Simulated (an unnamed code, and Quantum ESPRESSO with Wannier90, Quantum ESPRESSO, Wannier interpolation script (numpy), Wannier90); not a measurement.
# Do two codes agree on the Hall response of free-standing square Ti monolayer, spacing 2.904 A?

Aim: run one cell of free-standing square Ti monolayer, spacing 2.904 A through two programs and see how far the Hall conductivities agree.

Method: PBEsol, plane waves, spinors with spin–orbit coupling; Wannier interpolation, in the unnamed code, and Quantum ESPRESSO with Wannier90.

## Step 1: Starting point

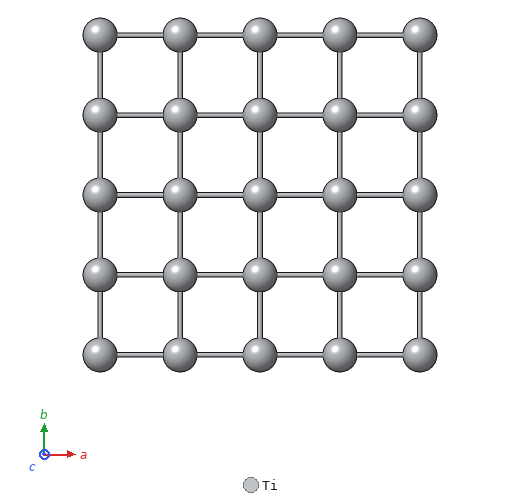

The starting structure, seen from above (titanium light grey). 4×4×1 cells are drawn. Some periodic images of atoms are drawn too.

The cell holds 1 atom: 1 Ti. Cell: a = 2.904 Å, b = 2.904 Å, c = 14.000 Å, α = 90.0°, β = 90.0°, γ = 90.0°. model lattice. Vacuum lies along c.

 

## Step 2: Self-consistent run, the unnamed code

Anomalous and spin Hall currents need spin–orbit coupling here, so the states are spinors from the start. The run fixes the density and the energy scale for the windows of the Wannier step. With the coupling on, the direction of the moments lowers the symmetry and decides which components may be finite. A path through the zone is solved too, as a test for the model.

Starting order: parallel moments, majority spin along (0.00, 0.00, 1.00).

input.yaml reads:

```yaml
crystal:
  lattice:
    - [2.904, 0.0, 0.0]
    - [0.0, 2.904, 0.0]
    - [0.0, 0.0, 14.0]
  atoms:
    - { symbol: Ti, position: [0.0, 0.0, 0.5], spin: 1.0, spin_axis: [0.0, 0.0, 1.0] }
kpoints:
  mp_grid: { grid: [7, 7, 1] }
  band_path:
    path: [[0.0, 0.0, 0.0], [0.0, 0.5, 0.0], [0.5, 0.5, 0.0], [0.0, 0.0, 0.0]]
    npoints: 15
scf:
  occupations: { method: fermi_dirac, width: 0.05 }
  n_extra_bands: 16
  max_iter: 120
hamiltonian:
  xc: pbesol
  pseudopotentials: { kind: nc_fr }
magnetization:
  noncollinear: true
  spin_orbit: true
basis:
  ecutwfc: 910.0
output:
  write_bands: true
  eigenvalues: true
checkpoint:
  write: ck
```

Run with:

```sh
> dft run input.yaml --threads 2 --pin off --max-ram 6144MiB --backend cpu --events-out ev --progress --plain --runs-dir out
```

Numbers of over 12 decimals in the logs are rounded to 6 here.

The program printed:

```text
Warning: basis.ecutwfc = 910 eV is below the records' recommended 1142.878222 eV, and the density's cutoff is lower with it unless basis.ecutrho_ratio is high enough to keep the records' density cutoff: compare with a run at a higher cutoff
scf.n_extra_bands = 16 over 12 filled bands (N_el = 12.0): the run solves 28 bands
Engine: dft, x86_64-unknown-linux-gnu
Pseudopotentials: kind: nc_fr
[...]
k-point 0: bands = [... 8 lower, -5.5195, -4.4010, -2.8441, -1.9996, -1.4643, -1.1323, -0.6435, -0.2696, ... 12 higher]
  k-point 1: bands = [... 8 lower, -5.0920, -3.9692, -2.6307, -1.8244, -1.6917, -0.9335, -0.4505, -0.3352, ... 12 higher]
  k-point 2: bands = [... 8 lower, -4.0119, -2.8297, -2.1740, -2.0912, -1.3446, -0.6415, -0.5150, -0.0967, ... 12 higher]
  k-point 9: bands = [... 8 lower, -2.9624, -2.1509, -1.8499, -1.7472, -0.5133, -0.1738, -0.0575, 0.7440, ... 12 higher]
[key lines of the parts left out:]
SCF converged after 18 iterations
Magnetization: |M| = 2.2194 μB,  M = (+0.0000, -0.0000, +2.2194) μB
Free energy (F): -1610.854466 eV
Fermi energy:    -1.296606 eV
```

Elapsed: 39 s, on 2 threads of Intel Xeon at 2.70GHz, shared host; peak memory 0.81 GiB.

Numbers from this step:

```
Fermi energy  : -1.297 eV
magnetization : 2.219 μB
```

The run ends ferromagnetic, in the typed pattern.

The cutoff lies under the one recommended for these potentials, to save time; total energies need not be converged at it.

## Step 3: Wannier functions

The dense sums are done on a tight-binding model made from this coarse mesh. The frozen window covers the Fermi energy, where the model has to be best; the outer window reaches high to give the trial orbitals states to project on.

Trial orbitals: Ti 4s, Ti 4p and Ti 3d (18 spinor functions). The windows are counted from the Fermi energy of the run before: outer to 38.0 eV above it, frozen to 3.0 eV.

input.yaml, the sections that differ from step 2:

```yaml
kpoints:
  mp_grid: { grid: [7, 7, 1] }
checkpoint:
  read: ck
  post_process_only: true
output:
  wannier:
    kmesh: [5, 5, 1]
    projections:
      - { species: Ti, l: s, shell: 4 }
      - { species: Ti, l: p, shell: 4 }
      - { species: Ti, l: d, shell: 3 }
    seedname: w
    disentanglement: { window: [-5.67, 36.7], frozen_window: [-5.67, 1.7] }
# crystal, scf, hamiltonian, magnetization, basis: as in step 2
```

The program printed:

```text
[...]
Ti: the file doesn't list 4p, so it is added from the neutral free atom
[...]
Crystal: 1 atoms, lattice volume = 118.065 Å³
Basis set: ecut = 910 eV, 7317 PW (Γ)
Bands: 28, of which v1, the nominal top of the filled ones, is band 12 counted from 1 (11 counted from 0)
Symmetry: 8 space group operations + 8 with time reversal
[...]
k-points: 10 of 49 (time reversal used)
[...]
--- Band table (eV; the first three rows and the last of 10) ---
  k-point 0: bands = [... 8 lower, -5.5195, -4.4010, -2.8441, -1.9996, -1.4643, -1.1323, -0.6435, -0.2696, ... 12 higher]
  k-point 1: bands = [... 8 lower, -5.0920, -3.9692, -2.6307, -1.8244, -1.6917, -0.9335, -0.4505, -0.3352, ... 12 higher]
  k-point 2: bands = [... 8 lower, -4.0119, -2.8297, -2.1740, -2.0912, -1.3446, -0.6415, -0.5150, -0.0967, ... 12 higher]
  k-point 9: bands = [... 8 lower, -2.9624, -2.1509, -1.8499, -1.7472, -0.5133, -0.1738, -0.0575, 0.7440, ... 12 higher]
[key lines of the parts left out:]
Magnetization: |M| = 2.2194 μB,  M = (+0.0000, -0.0000, +2.2194) μB
Free energy (F): -1610.854466 eV
Fermi energy:    -1.296606 eV
```

The job ended after 3.8 min (2 threads; peak memory 2.2 GiB; 7.4 min of CPU time).

The run warns that some states missed the solver's threshold; the test on the path below shows whether that reached the model.

The run wrote the overlaps, projections and energies for the next step.

## Step 4: Sums over the zone

Now the model is summed over the zone. Several meshes show the convergence; the finer ones use the symmetry of the state to skip equivalent points.

A script picks the subspace from the projections, lowers the spread by a short descent, and takes spin and orbital operators from the orthonormalised projections. Pairs of states closer than 0.02 eV are damped in the spin and orbital sums (the key broadening serves the optics alone). Meshes are rounded to multiples of the Wannier mesh, and the results are averaged over the point group, which imposes its zeros and equalities. The tops of the windows are set anew from the energies on the Wannier mesh. The cell holds 14.0 Å along the normal, vacuum included. Logs give S/cm of that cell; tables and results give the sheet's conductance, and components with a current or field along the normal have no meaning. The axis is that of the majority spin, which the programs print as a positive magnetization.

berry.in reads:

```
seed = w
model = projections
fermi_energy = -1.29661
temperature = 100
threads = 2
electrons = 4
moments = 0.000 -0.000 1.362
meshes = 55 55 1  120 120 1  180 180 1
reduce_mesh = true
outer_window = -5.67 36.56
frozen_window = -5.67 1.70
subspace_iterations = 15
spread_steps = 150
start = atomic
broadening = 0.2
plane = -0.5 -0.5 -0.0  1 0 0  0 1 0
plane_points = 61
node_window = 0.2
node_mesh = 14
tight_binding_limit = true
bands_file = bands.tsv
path = 0 0 0  0 0.5 0  0.5 0.5 0  0 0 0
check_window = 1.5
```

Run with:

```sh
> python berry.py berry.in
```

The program printed:

```text
Wannier interpolation of Berry-phase quantities

 bands 147, functions 18, k-points 25 (5 5 1), neighbours 6
 states in the outer window: 114 to 138; frozen: 10 to 13
 subspace: Omega_I = 17.9175 A^2 after 15 iterations; least singular value of the projections 9.06e-02; spread descent 39 steps; share on the trial orbitals 0.9568
 total spread 29.7674 A^2
   n      centre (A)                     spread (A^2)
   1    0.0000    0.0000    7.0002     2.2286
   2    0.0000    0.0000    7.0010     2.2252
   3    0.0000    0.0000    6.9997     3.5356
   4    0.0000    0.0000    6.9989     2.7790
   5    0.0000    0.0000    7.0000     2.2296
   6    0.0000    0.0000    7.0000     2.2871
[...]
sums are averaged over 16 operations of the point group (8 with time reversal)
 Fermi level of the model for 4 electrons at 100 K: -1.3510 eV (-54 meV from the typed one)

 bands on the path within 1.5 eV of the Fermi level: miss against the run's own, r.m.s. 27.2 meV, largest 244 meV (688 levels)
 model ready after 5 s

 anomalous Hall conductivity at the Fermi level (S/cm)
   mesh            T = 0: yz          zx          xy    |  T: yz          zx          xy       seconds   points summed
   55   55    1          0.0         0.0         8.8  |         0.0         0.0         8.7       1.1      3025
  120  120    1          0.0         0.0         8.7  |         0.0         0.0         8.7       0.9      2275
  180  180    1          0.0         0.0         8.7  |         0.0         0.0         8.7       1.7      4750
 mesh 55 55 1: spin Hall z:xy x:yz y:zx      -6.6      -0.4      -1.6; orbital     795.4     -18.6     367.3; Nernst   0.000   0.000   0.004
 mesh 120 120 1: spin Hall z:xy x:yz y:zx      -6.6      -0.4      -1.6; orbital     795.0     -18.8     367.4; Nernst   0.000   0.000   0.004
 mesh 180 180 1: spin Hall z:xy x:yz y:zx      -6.6      -0.4      -1.6; orbital     795.5     -18.8     368.0; Nernst   0.000   0.000   0.004
 without the off-diagonal position elements, mesh 120 120 1, at T:         0.0         0.0         8.7
 largest part removed by the averaging on the shifted mesh 55 55 1 (noise of model and mesh): ahc 0, shc 0, ohc 2

 at the Fermi level, T = 100 K: states below 4.000, density of states 1.833 /eV a cell
 anomalous Nernst conductivity yz zx xy (A/(m K)):     0.000     0.000     0.004
 plasma energies xx yy zz (eV):    2.870    2.870    0.000
 spin moment of the model (muB):    0.000    0.000    2.194
 orbital moment about the atoms (muB):   0.0000   0.0000  -0.0268
 spin Hall conductivity ((hbar/e) S/cm); rows current, columns field
   x         0.0        0.0        0.0
             0.0        0.0       -0.4
             0.0        1.6        0.0
   y         0.0        0.0        0.4
             0.0        0.0        0.0
            -1.6        0.0        0.0
   z         0.0       -6.6        0.0
             6.6        0.0        0.0
             0.0        0.0        0.0
 orbital (atom-centred) Hall conductivity ((hbar/e) S/cm); rows current, columns field
   x         0.0        0.0        0.0
             0.0        0.0      -18.8
             0.0     -368.0        0.0
   y         0.0        0.0       18.8
             0.0        0.0        0.0
           368.0        0.0        0.0
   z         0.0      795.5        0.0
          -795.5        0.0        0.0
             0.0        0.0        0.0
[...]
curvature map on 61 x 61 points: largest |Omega| x y z (A^2)        0.0        0.0        0.3

 touching points of neighbouring bands within 0.2 eV: 11 found (0 s; the search isn't exhaustive)
    k (fractional)              lower band  E-EF (eV)  Chern number
  -0.4111   0.2217   0.0000        3      -0.120 line or unresolved
   0.2217  -0.4111   0.0000        3      -0.120 line or unresolved
   0.4574   0.0784   0.0000        3       0.067 line or unresolved
   0.0784   0.4574   0.0000        3       0.067 line or unresolved
  -0.2857  -0.2704   0.0000        4       0.136 line or unresolved
   0.2276   0.4257   0.0000        3      -0.102 line or unresolved
   0.4257   0.2276   0.0000        3      -0.102 line or unresolved
   0.3002  -0.2621   0.0000        4       0.145 line or unresolved
  -0.2621   0.3002   0.0000        4       0.145 line or unresolved
  -0.0789   0.4547   0.0000        3       0.057 line or unresolved
   0.4547  -0.0789   0.0000        3       0.057 line or unresolved

 done after 10 s
```

The job ended after 11 s (2 threads; peak memory 0.29 GiB; 15 s of CPU time).

Counting electrons on the dense mesh moves the Fermi energy by -54 meV from the typed one; the mesh and smearing of the self-consistent run and the miss of the model all enter. All sums of the script use the moved value.

The model follows the run's bands within 1.5 eV of the Fermi energy to 27 meV r.m.s. and 244 meV at worst, inside the 50 and 400 meV that were set as limits.

On the meshes from coarse to fine the Hall conductance at 100 K reads 0.032, 0.031 and 0.031 e²/h. The value is small.

On the meshes from coarse to fine the spin Hall component z:xy at 100 K reads -0.024, -0.024 and -0.024 (hbar/e) e²/h. The value is small.

T = 100 K, mesh [180, 180, 1]. Anomalous Hall conductivity, xy against shift of the Fermi energy, zero at the neutral filling:

| shift of the Fermi energy (eV) | anomalous Hall conductivity, xy (e²/h) |
| --- | --- |
| -1.4 | 0.00400 |
| -1.2 | 0.00900 |
| -1.0 | -0.084 |
| -0.8 | 0.033 |
| -0.6 | 0.632 |
| -0.4 | 0.183 |
| -0.2 | 0.051 |
| 0.0 | 0.0310 |
| 0.2 | 0.029 |
| 0.4 | -0.214 |
| 0.6 | -0.562 |
| 0.8 | 0.27 |
| 1.0 | -0.261 |
| 1.2 | -0.829 |
| 1.4 | -0.172 |

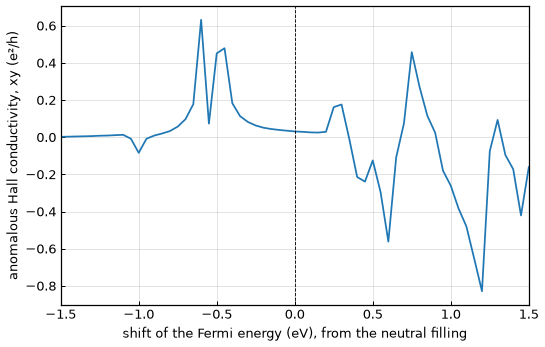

Anomalous Hall conductivity, xy, plotted against shift of the Fermi energy.

T = 100 K, mesh [180, 180, 1]. Table of spin Hall conductivity, z:xy by shift of the Fermi energy, zero at the neutral filling:

| shift of the Fermi energy (eV) | spin Hall conductivity, z:xy ((hbar/e) e²/h) |
| --- | --- |
| -1.4 | -0.00200 |
| -1.2 | -0.004 |
| -1.0 | -0.016 |
| -0.8 | -0.026 |
| -0.6 | -0.296 |
| -0.4 | -0.094 |
| -0.2 | -0.031 |
| 0.0 | -0.0240 |
| 0.2 | -0.029 |
| 0.4 | 0.028 |
| 0.6 | -0.226 |
| 0.8 | 0.03 |
| 1.0 | 0.054 |
| 1.2 | 0.147 |
| 1.4 | -0.0120 |

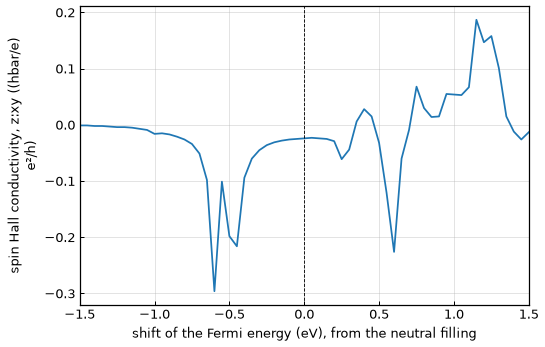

Spin Hall conductivity, z:xy, plotted against shift of the Fermi energy.

## Step 5: Self-consistent run, Quantum ESPRESSO

The second program starts from the same cell and the same pattern of moments (typed as fractions of the valence charge, somewhat larger).

Starting order: parallel moments, majority spin along (0.00, 0.00, 1.00).

scf.in reads:

```
&control
  calculation = 'scf', prefix = 'w', outdir = './tmp', pseudo_dir = './pseudo'
/
&system
  ibrav = 0, nat = 1, ntyp = 1
  ecutwfc = 71
  occupations = 'smearing', smearing = 'fd', degauss = 0.003675
  nbnd = 29
  noncolin = .true., lspinorb = .true.
  starting_magnetization(1) = 0.125, angle1(1) = 0.0000, angle2(1) = 0.0000
/
&electrons
  conv_thr = 1e-09, mixing_beta = 0.4, mixing_mode = 'plain', electron_maxstep = 100
/
CELL_PARAMETERS angstrom
 2.90400000 0.00000000 0.00000000
 0.00000000 2.90400000 0.00000000
 0.00000000 0.00000000 14.00000000
ATOMIC_SPECIES
 Ti 1.0 Ti.upf
ATOMIC_POSITIONS crystal
 Ti 0.00000000 0.00000000 0.50000000
K_POINTS automatic
 7 7 1 0 0 0
```

Run with:

```sh
> OMP_NUM_THREADS=1 mpirun -n 2 pw.x -nk 2 -in scf.in > scf.out
```

The program printed:

```text
[excerpt: banner, timings and solver notes left out]
Program PWSCF v.7.5 starts
     bravais-lattice index     =            0
     lattice parameter (alat)  =       5.4878  a.u.
     unit-cell volume          =     796.7423 (a.u.)^3
     number of atoms/cell      =            1
     number of atomic types    =            1
     number of electrons       =        12.00
     number of Kohn-Sham states=           29
[...]
Called by *egterg:
     Called by h_psi:
     General routines
     Parallel routines
=------------------------------------------------------------------------------=
   JOB DONE.
=------------------------------------------------------------------------------=
=------------------------------------------------------------------------------=
   JOB DONE.
=------------------------------------------------------------------------------=
[key lines of the parts left out:]
total magnetization       =     0.00    -0.00     2.22 Bohr mag/cell
!    total energy              =    -118.39664974 Ry
the Fermi energy is    -1.2958 ev
convergence has been achieved in  15 iterations
```

This step gave:

```yaml
fermi_energy: -1.296 eV
magnetization: 0, 0, 2.22 μB
absolute_magnetization: 2.22 μB
```

The run ends ferromagnetic, in the typed pattern.

## Step 6: Non-self-consistent run

This interface needs every point of a uniform mesh, without symmetry, and many empty states for the outer window.

nscf.in reads:

```
&control
  calculation = 'nscf', prefix = 'w', outdir = './tmp', pseudo_dir = './pseudo', verbosity = 'low'
/
&system
  ibrav = 0, nat = 1, ntyp = 1
  ecutwfc = 71
  occupations = 'smearing', smearing = 'fd', degauss = 0.003675
  nbnd = 89
  noncolin = .true., lspinorb = .true.
  starting_magnetization(1) = 0.125, angle1(1) = 0.0000, angle2(1) = 0.0000
  nosym = .true., noinv = .true.
/
&electrons
  conv_thr = 1e-09, mixing_beta = 0.4, mixing_mode = 'plain', electron_maxstep = 100, diago_full_acc = .true.
/
CELL_PARAMETERS angstrom
 2.90400000 0.00000000 0.00000000
 0.00000000 2.90400000 0.00000000
 0.00000000 0.00000000 14.00000000
ATOMIC_SPECIES
 Ti 1.0 Ti.upf
ATOMIC_POSITIONS crystal
 Ti 0.00000000 0.00000000 0.50000000
K_POINTS crystal
25
 0.0000000000 0.0000000000 0.0000000000 0.04000000
 0.0000000000 0.2000000000 0.0000000000 0.04000000
 0.0000000000 0.4000000000 0.0000000000 0.04000000
 ... (the rest of the uniform mesh)
```

Run with:

```sh
> OMP_NUM_THREADS=1 mpirun -n 2 pw.x -nk 2 -in nscf.in > nscf.out
```

The program printed:

```text
[excerpt: banner, timings and solver notes left out]
[banner, memory and clock lines left out]
     bravais-lattice index     =            0
     lattice parameter (alat)  =       5.4878  a.u.
     unit-cell volume          =     796.7423 (a.u.)^3
     number of atoms/cell      =            1
     number of atomic types    =            1
     number of electrons       =        12.00
     number of Kohn-Sham states=           89
     kinetic-energy cutoff     =      71.0000  Ry
     charge density cutoff     =     284.0000  Ry
[...]
18.2208  18.7010  18.7408  18.9169  19.0088  19.2962  19.3568  19.3998
    19.8176  19.9730  20.4839  20.5216  20.8043  20.9657  21.0295  21.1188
    22.0900  22.1162  23.0308  23.5386  23.7748  23.9924  24.1585  24.2172
    24.3398  24.5976  24.8213  24.8366  24.9073  24.9127  25.3945  25.8140
    25.8308
     the Fermi energy is    -1.4471 ev
     (compare with:    -1.2958 eV, computed in scf)
     XML data file, pseudopotentials, collected wavefunctions
```

## Step 7: Overlaps, projections and spin matrices

Overlaps between neighbouring points give spreads and the position operator; the spin matrices serve the spin current.

pw2wan.in reads:

```
&inputpp
  outdir = './tmp', prefix = 'w', seedname = 'w'
  write_mmn = .true., write_amn = .true., write_spn = .true., spn_formatted = .true.
/
```

Run with:

```sh
> OMP_NUM_THREADS=1 mpirun -n 2 pw2wannier90.x -in pw2wan.in > pw2wannier90.out
```

The program printed:

```text
[excerpt: banner, timings and solver notes left out]
[banner, memory and clock lines left out]
     Reading nscf_save data
     ./tmp/w.save/
     IMPORTANT: XC functional enforced from input :
     Exchange-correlation= PBESOL
                           (   1   4  10   8   0   0   0)
     Any further DFT definition will be discarded
     Please, verify this is what you really want
     Reading collected, re-writing distributed wavefunctions
      Spin CASE ( non-collinear )
  Wannier mode is: standalone
  -----------------
  *** Reading nnkp
  -----------------
[...]
0.000000    0.000000    2.410468  1  1  1    1.000000
[... cut ...]
  *** Compute  A projections
  Number of local k points =       25
  AMN calculated
  ---------------
  *** Compute  M
  ---------------
  Number of local k points =       25
  MMN calculated
  ------------------
  *** Compute  Spin
  ------------------
  Number of local k points =       25
  SPIN calculated
  *** Orbital terms are not computed
  *** SHC terms are not computed
  ----------------
  *** Write bands
  ----------------
  *** Plot info is not printed
  *** Parity info is not printed
  ------------
  *** Stop pp
  ------------
     Internal routines:
     Internal routines:
```

(Part 1 of 2 ends here.)

[Logs and program files are shortened in this print: banners, set-up blocks, solver, clock and traceback lines can be left out without a mark of their own.]

[Logs are printed without paths, hosts, clocks, repeated set-up lines and the standing remarks that a program may print on its own settings, such as how far it seeks lower states.]

[Hosts, paths, dates, database ids (printed as entryN), source tags and the programs' standing remarks are cut or masked in the printed files.]

[Where a cell is said to come from a database of computed structures, the database is the Materials Project.]

[Lattice constants of own cells that a recipe calls measured were typed without a cited source.]
